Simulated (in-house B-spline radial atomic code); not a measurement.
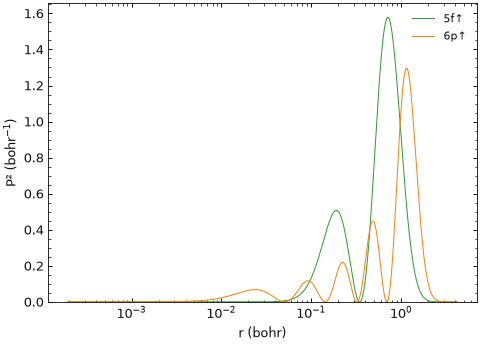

System: Lr¹²⁺ (Z = 103, 91 electrons), configuration [Rn] 5f5 (high spin). The calculation used an in-house B-spline radial code at this level: scalar-relativistic (spin-free one-electron X2C) PBE, spin-polarised, spherical fractional occupations, Fermi nucleus, basis-set limit. Radial functions and radii carry no picture-change correction.

The plot shows the radial probability densities P² of 6p up and 5f up.

Read the plot.

Answer. 5f up: outer maximum at 0.714 bohr, ⟨r⟩ = 0.803 bohr, 1 node, eigenvalue −234.4 eV; 6p up: outer maximum at 1.15 bohr, ⟨r⟩ = 1.20 bohr, 4 nodes, eigenvalue −219.6 eV.

Cost: the run behind this took 0.12 s of wall time on one thread (processor not recorded).
